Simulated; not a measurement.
CdBrCl: single-point calculation

System: CdBrCl (slab, 3 atoms in the cell).
Method: DFT, HSE06 with spin-orbit coupling, plane waves, PAW (unnamed code).

The run did not end well. The geometry comes from this level: r2SCAN.

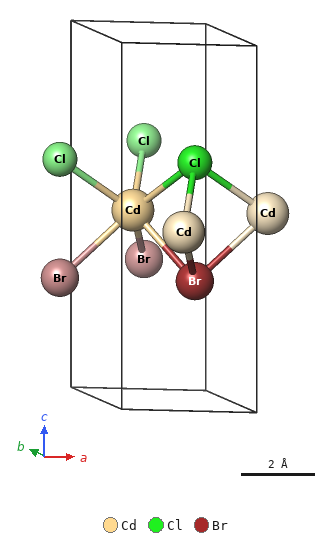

**Figure 1.** The structure as given in the input (ball-and-stick view of the cell of the calculation, with the vacuum cut short, seen slightly off an axis; neighbours outside the cell are drawn fainter). An atom can appear more than once, as a periodic image.

The input:
```yaml
crystal:
  lattice:
    - [3.7839725653, 0.0, 0.0]
    - [-1.8919862827, 3.2770163688, 0.0]
    - [0.0, 0.0, 30.2394911224]
  atoms:
    - { symbol: Cd, position: [0.3333333333, 0.6666666667, 0.2996487711] }
    - { symbol: Cl, position: [0.6666666667, 0.3333333333, 0.3518296171] }
    - { symbol: Br, position: [0.6666666667, 0.3333333333, 0.2413937799] }
  periodic: [true, true, false]
kpoints:
  mp_grid: { grid: [6, 6, 1] }
  band_path:
    path: [[0.0, 0.0, 0.0], [0.5, 0.0, 0.0], [0.3333333333, 0.3333333333, 0.0]]
    npoints: 1
hamiltonian:
  xc: hse06
scf:
  occupations: { method: fixed }
  n_extra_bands: 8
magnetization:
  noncollinear: true
  spin_orbit: true
output:
  eigenvalues: true
  write_density: true
  write_potential: true
  elf: true
  volumetric_format: npy
```

Hardware: 4 threads of Arm Neoverse N1, 98 GiB of memory available, shared host.

Run as:
```bash
dft run input.yaml --threads 4 --pin off --max-ram 5529MiB --backend cpu --events-out ev --progress --plain --runs-dir out
```

What the program printed:
```
scf.n_extra_bands = 8 over 34 filled bands (N_el = 34.0): the run solves 42 bands
Engine: dft, aarch64-unknown-linux-gnu
Pseudopotentials: kind: paw_fr
Pseudopotential: Cd, paw_fr, valence charge 20, recommended cutoff 420 eV (normal), Cd.paw#standard-fr
Pseudopotential: Cl, paw_fr, valence charge 7, recommended cutoff 420 eV (normal), Cl.paw#standard-fr
Pseudopotential: Br, paw_fr, valence charge 7, recommended cutoff 420 eV (normal), Br.paw#standard-fr
Functional definition: HSE06
  parameter a = 0.25
  parameter omega = 0.11/bohr
  exchange = pbe_x - a*pbe_x_sr(omega) + a*exact_x_sr(omega)
  correlation = pbe_c
davidson cushion auto → on  (no smearing: the cushion is to keep the highest requested band from converging to the state above it; pin scf.eigensolver.cushion to override)
non-collinear run that drives no moment, with spin-orbit: no starting moment large enough to seed its density (crystal.atoms[].spin), no starting occupations that ask for one, no magnetisation constraint and no magnetic field, so the semilocal B_xc is pinned to zero
Crystal: 3 atoms, lattice volume = 374.974 Å³
Basis set: ecut = 420 eV, 7373 PW (Γ)
Bands: 42, of which v1, the nominal top of the filled ones, is band 34 counted from 1 (33 counted from 0)
Symmetry: 6 space group operations + 6 with time reversal
Magnetic group: BNS 156.50 (UNI 1280), of the structure as read, at distance tolerance 7.2e-5 Å
k-points: 7 of 36 (time reversal used)
Projection manifold: j_resolved (fully-relativistic pseudo-atomic orbitals)
Non-local potential: Cd, projectors of the file, l = 0: 3, l = 1: 4, l = 2: 4, l = 3: 2
Non-local potential: Cl, projectors of the file, l = 0: 2, l = 1: 4, l = 2: 4
Non-local potential: Br, projectors of the file, l = 0: 2, l = 1: 4, l = 2: 4
PAW form: soft (Blöchl's): semilocal exchange-correlation on the pseudo side does not see the compensation charge
PAW frozen core: Cd, regenerated for the run's functional, and the local potential with it (the file was generated under x = pbe(κ = 0.804, μ = 0.2195149727645171), c = pbe(β = 0.06672455060314922))
PAW frozen core: Cl, regenerated for the run's functional, and the local potential with it (the file was generated under x = pbe(κ = 0.804, μ = 0.2195149727645171), c = pbe(β = 0.06672455060314922))
PAW frozen core: Br, regenerated for the run's functional, and the local potential with it (the file was generated under x = pbe(κ = 0.804, μ = 0.2195149727645171), c = pbe(β = 0.06672455060314922))
PAW one-centre angular grid: Cd, 590 points (default); XC on 96 Gauss nodes
PAW one-centre angular grid: Cl, 110 points (default); XC on 64 Gauss nodes
PAW one-centre angular grid: Br, 110 points (default); XC on 64 Gauss nodes
Initial density: superposition of atomic densities (neutral atoms: chi_scale 0, normalization atom)
Initial wavefunctions: pseudopotential atomic-orbital guess
Functional: x = pbe(κ = 0.804, μ = 0.2195149727645171), c = pbe(β = 0.06672455060314922), warm-up for x = pbe(κ = 0.804, μ = 0.2195149727645171) + 0.25 (exact − pbe) at short range (hse, ω = 0.20786987370883472 Å⁻¹), c = pbe(β = 0.06672455060314922); HSE06 as pw.x's `hse` composes it (authors' and Libxc's form: `xc: wpbeh`)
iter 1 solved again at ethr=6.84e-3 eV; its pass at ethr=1.00e-1 eV (dr2=2.32e0 eV) is discarded
SCF iter   1: F=—  HF=-12123.441727 eV  |F-HF|=—  |Δ(HF+E_count)|=         —  Δρ=1.46e-2  dr2=2.25e0  dr2_m=0.00e0 (ungated)  ethr=6.84e-3  |M|=0.00e0 ∫|m|=0.00e0 μB  |m|>n=0.0e0 m-floor=0.0e0 τ_xc=0.0e0  β_m=0.30  ⟨swp⟩=6.6  Hψ=1897  notcnv=0
preconditioner: auto → none  [insulator: Δε(μ)=2.964 eV  Ē_g=11.630 eV  n_scr=16 (ndim 8)  ℏωp=9.8 eV  f_vac=0.770]
iter 2 solved again at ethr=6.43e-4 eV; its pass at ethr=6.62e-3 eV (dr2=2.19e-1 eV) is discarded
SCF iter   2: F=—  HF=-12122.818422 eV  |F-HF|=—  |Δ(HF+E_count)|=   6.23e-1  Δρ=7.36e-3  dr2=2.20e-1  dr2_m=0.00e0 (ungated)  ethr=6.43e-4  |M|=0.00e0 ∫|m|=0.00e0 μB  |m|>n=0.0e0 m-floor=0.0e0 τ_xc=0.0e0  β_m=0.33  ⟨swp⟩=3.9  Hψ=1451  notcnv=0
SCF iter   3: F=—  HF=-12122.769714 eV  |F-HF|=—  |Δ(HF+E_count)|=   4.87e-2  Δρ=4.34e-3  dr2=5.68e-2  dr2_m=0.00e0 (ungated)  ethr=6.43e-4  |M|=0.00e0 ∫|m|=0.00e0 μB  |m|>n=0.0e0 m-floor=0.0e0 τ_xc=0.0e0  β_m=0.45  ⟨swp⟩=3.6  Hψ=686  notcnv=0
SCF iter   4: F=—  HF=-12122.770248 eV  |F-HF|=—  |Δ(HF+E_count)|=   5.34e-4  Δρ=1.75e-3  dr2=4.66e-2  dr2_m=0.00e0 (ungated)  ethr=1.67e-4  |M|=0.00e0 ∫|m|=0.00e0 μB  |m|>n=0.0e0 m-floor=0.0e0 τ_xc=0.0e0  β_m=0.37  ⟨swp⟩=4.6  Hψ=827  notcnv=0  defer=2
SCF iter   5: F=—  HF=-12122.763084 eV  |F-HF|=—  |Δ(HF+E_count)|=   7.16e-3  Δρ=1.02e-3  dr2=2.98e-3  dr2_m=0.00e0 (ungated)  ethr=1.37e-4  |M|=0.00e0 ∫|m|=0.00e0 μB  |m|>n=0.0e0 m-floor=0.0e0 τ_xc=0.0e0  β_m=0.44  ⟨swp⟩=4.4  Hψ=758  notcnv=0
SCF iter   6: F=-12122.763079 eV  HF=-12122.763086 eV  |F-HF|=6.52e-6  |Δ(HF+E_count)|=   1.57e-6  Δρ=2.18e-4  dr2=1.27e-4  dr2_m=0.00e0 (ungated)  ethr=8.76e-6  |M|=0.00e0 ∫|m|=0.00e0 μB  |m|>n=0.0e0 m-floor=0.0e0 τ_xc=0.0e0  ⟨swp⟩=4.0  Hψ=792  notcnv=0
SCF 1 stopped early in 6 iterations: F = -12122.763079 eV  dr2 = 1.27e-4
  greatest PAW one-centre occupation: 1.000 electrons in one spin orbital (limit 2), on the Cd atom at site 0 (counted from 0), in its partial waves of l = 0
Projection manifold: j_resolved (fully-relativistic pseudo-atomic orbitals)
Initial density: handed on by an earlier stage of this run
Initial wavefunctions: those handed on with the density
Functional: x = pbe(κ = 0.804, μ = 0.2195149727645171) + 0.25 (exact − pbe) at short range (hse, ω = 0.20786987370883472 Å⁻¹), c = pbe(β = 0.06672455060314922); HSE06 as pw.x's `hse` composes it (authors' and Libxc's form: `xc: wpbeh`)
Exchange kernel: α = 0.2500, screened, ω = 0.2079 Å⁻¹, Wigner–Seitz truncation, v(0) = 1046.5989 eV·Å³, q-mesh 6×6×1, nearest image of the exchange supercell L = 22.70 Å, pair-density grid 18×18×135, without the augmentation charges, whose exchange is taken in its separable form by FFT convolution over the k-point mesh (sized by the pseudopotential files, 24×24×216 at the most)
Frozen-core exchange: fock
SCF iter   1: F=—  HF=-12124.440867 eV  |F-HF|=—  |Δ(HF+E_count)|=         —  Δρ=2.81e-3  dr2=2.87e-2  dr2_m=0.00e0 (ungated)  ethr=3.72e-6  |M|=0.00e0 ∫|m|=0.00e0 μB  |m|>n=0.0e0 m-floor=0.0e0 τ_xc=0.0e0  β_m=0.30  ⟨swp⟩=12.0  Hψ=1602  notcnv=0
preconditioner: auto → none  [insulator: Δε(μ)=3.510 eV  Ē_g=13.816 eV  n_scr=16 (ndim 8)  ℏωp=9.8 eV  f_vac=0.772]
SCF iter   2: F=—  HF=-12124.434294 eV  |F-HF|=—  |Δ(HF+E_count)|=   6.57e-3  Δρ=1.20e-3  dr2=4.50e-3  dr2_m=0.00e0 (ungated)  ethr=3.72e-6  |M|=0.00e0 ∫|m|=0.00e0 μB  |m|>n=0.0e0 m-floor=0.0e0 τ_xc=0.0e0  β_m=0.46  ⟨swp⟩=4.4  Hψ=1049  notcnv=0
SCF iter   3: F=—  HF=-12124.443496 eV  |F-HF|=—  |Δ(HF+E_count)|=   9.20e-3  Δρ=6.37e-4  dr2=1.25e-3  dr2_m=0.00e0 (ungated)  ethr=3.72e-6  |M|=0.00e0 ∫|m|=0.00e0 μB  |m|>n=0.0e0 m-floor=0.0e0 τ_xc=0.0e0  β_m=0.46  ⟨swp⟩=5.4  Hψ=1002  notcnv=0
SCF iter   4: F=—  HF=-12124.443146 eV  |F-HF|=—  |Δ(HF+E_count)|=   3.50e-4  Δρ=1.51e-4  dr2=7.87e-5  dr2_m=0.00e0 (ungated)  ethr=3.40e-6  |M|=0.00e0 ∫|m|=0.00e0 μB  |m|>n=0.0e0 m-floor=0.0e0 τ_xc=0.0e0  β_m=0.55  ⟨swp⟩=3.0  Hψ=681  notcnv=0
SCF iter   5: F=-12124.443268 eV  HF=-12124.443276 eV  |F-HF|=7.56e-6  |Δ(HF+E_count)|=   1.29e-4  Δρ=4.69e-5  dr2=1.12e-5  dr2_m=0.00e0 (ungated)  ethr=1.90e-7  |M|=0.00e0 ∫|m|=0.00e0 μB  |m|>n=0.0e0 m-floor=0.0e0 τ_xc=0.0e0  ⟨swp⟩=6.0  Hψ=970  notcnv=0  defer=10
SCF 2 stopped early in 5 iterations: F = -12124.443268 eV  dr2 = 1.12e-5
hybrid outer 1: dexx = +1.180e-2 eV, tail = 5.58e-5 eV
Projection manifold: j_resolved (fully-relativistic pseudo-atomic orbitals)
Exchange kernel: α = 0.2500, screened, ω = 0.2079 Å⁻¹, Wigner–Seitz truncation, v(0) = 1046.5989 eV·Å³, q-mesh 6×6×1, nearest image of the exchange supercell L = 22.70 Å, pair-density grid 18×18×135, without the augmentation charges, whose exchange is taken in its separable form by FFT convolution over the k-point mesh (sized by the pseudopotential files, 24×24×216 at the most)
Frozen-core exchange: fock
SCF iter   1: F=—  HF=-12124.443521 eV  |F-HF|=—  |Δ(HF+E_count)|=         —  Δρ=2.98e-5  dr2=2.50e-6  dr2_m=0.00e0 (ungated)  ethr=8.21e-7  |M|=0.00e0 ∫|m|=0.00e0 μB  |m|>n=0.0e0 m-floor=0.0e0 τ_xc=0.0e0  β_m=0.30  ⟨swp⟩=4.4  Hψ=710  notcnv=0
preconditioner: auto → none  [insulator: Δε(μ)=3.488 eV  Ē_g=13.816 eV  n_scr=16 (ndim 8)  ℏωp=9.8 eV  f_vac=0.773]
SCF iter   2: F=—  HF=-12124.443520 eV  |F-HF|=—  |Δ(HF+E_count)|=   3.24e-7  Δρ=1.46e-5  dr2=5.06e-7  dr2_m=0.00e0 (ungated)  ethr=6.13e-9  |M|=0.00e0 ∫|m|=0.00e0 μB  |m|>n=0.0e0 m-floor=0.0e0 τ_xc=0.0e0  β_m=0.65  ⟨swp⟩=5.6  Hψ=994  notcnv=0  defer=2
SCF iter   3: F=—  HF=-12124.443520 eV  |F-HF|=—  |Δ(HF+E_count)|=   6.24e-8  Δρ=6.47e-6  dr2=2.35e-7  dr2_m=0.00e0 (ungated)  ethr=1.35e-9  |M|=0.00e0 ∫|m|=0.00e0 μB  |m|>n=0.0e0 m-floor=0.0e0 τ_xc=0.0e0  β_m=0.53  ⟨swp⟩=4.4  Hψ=926  notcnv=0
iter 4 solved again at ethr=2.72e-11 eV; its pass at ethr=5.51e-10 eV (dr2=9.26e-9 eV) is discarded
SCF iter   4: F=-12124.443520 eV  HF=-12124.443520 eV  |F-HF|=3.66e-9  |Δ(HF+E_count)|=   7.14e-8  Δρ=1.72e-6  dr2=5.11e-8  dr2_m=0.00e0 (ungated)  ethr=2.72e-11  |M|=0.00e0 ∫|m|=0.00e0 μB  |m|>n=0.0e0 m-floor=0.0e0 τ_xc=0.0e0  ⟨swp⟩=4.0  Hψ=1570  notcnv=0
eigensolver tolerance schedule: the retry pair's looser diagonalisation over-reported the residual by 0.14 of it (diagonalisation noise at 0.15 of the residual, at the tolerance the schedule requests for it); recorded, not acted on — ethr = c·dr2/N_el stays at c = 1.0e-1
SCF 3 converged in 4 iterations: F = -12124.443520 eV  dr2 = 5.11e-8
```

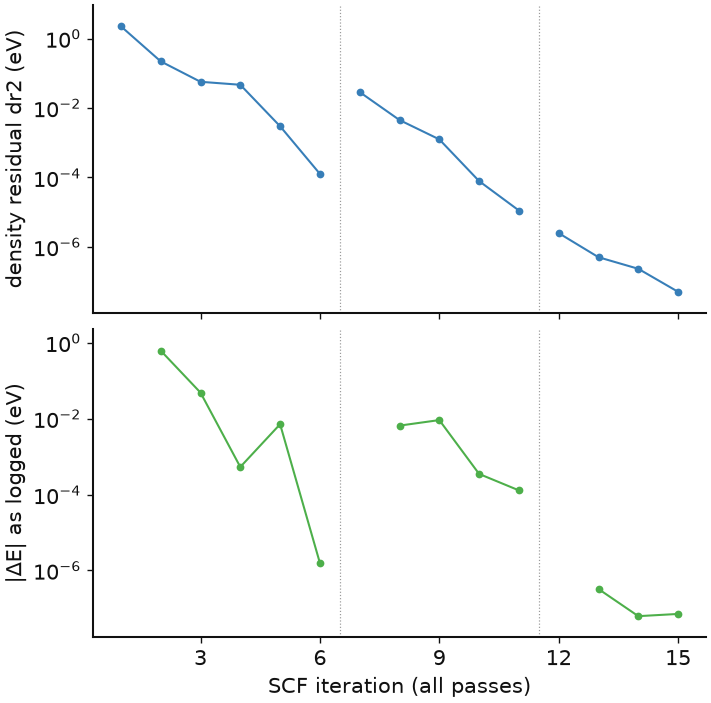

**Figure 2.** Convergence of the self-consistent field: density residual dr2 and size of the energy change against the SCF iteration. The run starts with a semilocal functional; after that each stretch between dotted lines is one SCF of the hybrid functional between two exact rebuilds of the exchange operator by the outer loop. Early passes are stopped at a loose threshold. The passes take 6, 5 and 4 iterations.

```
hybrid outer 2: dexx = +5.037e-7 eV, tail = 1.30e-7 eV, Δε = 3.62e-3 eV (about 2.24e-4 eV left of the loop's levels)
NSCF: frozen V_eff on 3 k-points
WARN: the run was ended behind the SCF: a stop ahead of an NSCF pass. The result of record stands; what else was asked for is given out only as far as it was finished by then, or is formed of that. The run will not end as completed
hybrid SCF converged: 2 outer / 9 inner (+6 warm-up), last move |dexx| = 5.04e-7 eV, tail = 1.30e-7 eV
Magnetization: |M| = 0.0000 μB,  M = (+0.0000, +0.0000, +0.0000) μB
Absolute magnetization: 0.0000 μB (∫|m|)
  site 0: m = (+0.0000, +0.0000, +0.0000) μB, |m| = 0.0000 μB  (R = 1.11 Å)
  site 1: m = (+0.0000, +0.0000, +0.0000) μB, |m| = 0.0000 μB  (R = 1.11 Å)
  site 2: m = (+0.0000, +0.0000, +0.0000) μB, |m| = 0.0000 μB  (R = 1.16 Å)
Free energy (F): -12124.443521 eV
Frozen-core exchange: fock
Harris-Foulkes:  -12124.443521 eV  (|F-HF|=3.66e-9)
Internal energy: -12124.443521 eV  (E = F + TS)
E sigma→0 (E₀):  -12124.443521 eV
Fermi energy:    -7.803169 eV
--- Per-component energies (eV) ---
  E_band       = -1045.296355
  E_kinetic    = 798.785718
  E_local      = -56457.156414  (includes V_loc(G=0)·N_el)
  E_nonlocal   = 132.600914
  E_hartree    = 27778.654935
  E_xc         = -434.116016
  E_vxc        = -354.332539  (∫ρ·V_xc dr)
  E_exx        = -116.705771  (= α·E_x^exact, valence–valence)
  E_paw        = -6991.542434  (= ΣΔE_a)
  E_vpaw       = -489.095982  (= ΣTr[D̂ρ^β])
  E_aug_tail   = 0.000104  (compensation charges beyond the density's cutoff)
  E_ewald      = 23166.099895
  E_core_change = -1.064452  (= ΣΔE_core)
  E_smearing   = -0.000000  (= −TS)
  E_closure    = 0.000000  (closes the sum)
  Σ components = -12124.443521   (vs F -12124.443521, Δ=-1.82e-12)
--- Band table (eV; the first three rows and the last of 7) ---
  k-point 0: bands = ["-114.0767", "-114.0767", "-77.9092", "-77.9092", "-72.0365", "-72.0365", "-71.9993", "-71.9993", "-23.4732", "-23.4732", "-22.7122", "-22.7122", "-16.7951", "-16.7951", "-16.6975", "-16.6975", "-16.1340", "-16.1340", "-16.0184", "-16.0184", "-15.9908", "-15.9908", "-11.9963", "-11.9963", "-9.3817", "-9.3817", "-9.1440", "-9.1440", "-9.0815", "-9.0815", "-8.1777", "-8.1777", "-7.8032", "-7.8032", "-4.3150", "-4.3150", "-1.0156", "-1.0156"]
  k-point 1: bands = ["-114.0767", "-114.0767", "-77.9093", "-77.9093", "-72.0368", "-72.0368", "-71.9994", "-71.9994", "-23.3821", "-23.3799", "-22.6267", "-22.6245", "-16.7749", "-16.7721", "-16.6724", "-16.6682", "-16.1121", "-16.0991", "-16.0074", "-15.9960", "-15.9687", "-15.9570", "-11.9447", "-11.9175", "-9.8203", "-9.7985", "-9.4053", "-9.3043", "-9.2569", "-9.1704", "-8.9812", "-8.7059", "-8.1244", "-8.0983", "-3.6265", "-3.5555", "-0.2708", "-0.2451"]
  k-point 2: bands = ["-114.0766", "-114.0766", "-77.9095", "-77.9095", "-72.0374", "-72.0374", "-71.9995", "-71.9994", "-23.1964", "-23.1938", "-22.4372", "-22.4345", "-16.7462", "-16.7370", "-16.6067", "-16.6015", "-16.0829", "-16.0703", "-15.9466", "-15.9348", "-15.8766", "-15.8691", "-11.9979", "-11.9583", "-10.6784", "-10.6767", "-10.3450", "-10.3150", "-9.6315", "-9.6284", "-8.7844", "-8.7095", "-8.3626", "-8.3454", "-3.1259", "-3.0638", "-1.1646", "-1.1461"]
  k-point 6: bands = ["-114.0766", "-114.0766", "-77.9097", "-77.9096", "-72.0380", "-72.0378", "-71.9995", "-71.9995", "-23.0592", "-23.0560", "-22.2799", "-22.2757", "-16.7803", "-16.6773", "-16.6061", "-16.4822", "-16.1335", "-15.9393", "-15.9208", "-15.9009", "-15.7889", "-15.7742", "-11.8149", "-11.7158", "-11.1319", "-11.0428", "-10.6612", "-10.5366", "-10.4681", "-10.3853", "-9.6344", "-9.4394", "-8.4376", "-8.4136", "-2.7598", "-2.6641", "-1.6293", "-1.5526"]
  the weakly bound empty levels are not read free of the cell's end (exact_exchange)
Error: SIGTERM received: cancelled by the caller ahead of an NSCF pass, in an analysis behind the self-consistent cycle: that cycle's result was reported, and what else the deck asks for behind it is given out only as far as it was finished by then, or is formed of that: a resume of the run directory makes the rest
```

What the run reported:

| quantity | value |
| --- | --- |
| outcome | stopped at the time limit |
| electrons treated | 34 |
| free energy | −12124.4435 eV |
| Fermi energy | −7.803 eV |
| gap on the k-point mesh | 3.49 eV |
| net moment of the cell | 0.00 μB |
| integrated absolute moment | 0.00 μB |
| wall time | 13 min (CPU time 50 min) |
| peak memory | 3.7 GiB |

What went wrong:

The run was cut off by its time limit, so the output is incomplete. Warnings of the run: an analysis step after the SCF failed.
